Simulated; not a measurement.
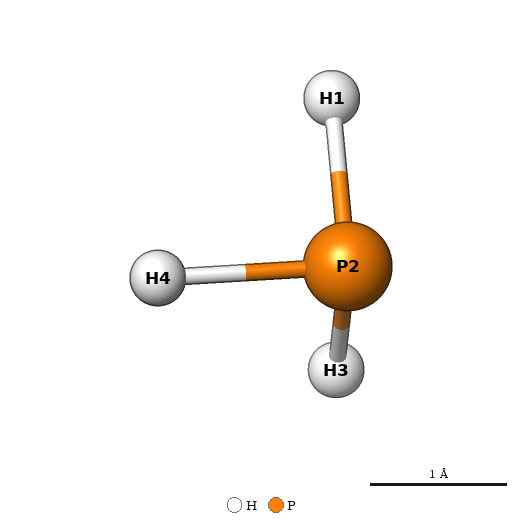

Numbered structure. The computed structure is the end point of a PBE0-D4/def2-TZVP optimisation.

How are the neighbours of atom 2 arranged?

Answer. P2 has 3 neighbours (H1 at 1.42, H3 at 1.42, H4 at 1.42 Å); the arrangement is trigonal pyramidal.

Timing: the PBE0-D4/def2-TZVP relaxation behind this (4 atoms in its input) took 0.85 s on 4 threads of Arm Neoverse V1. The host was shared, and the program was a development build.
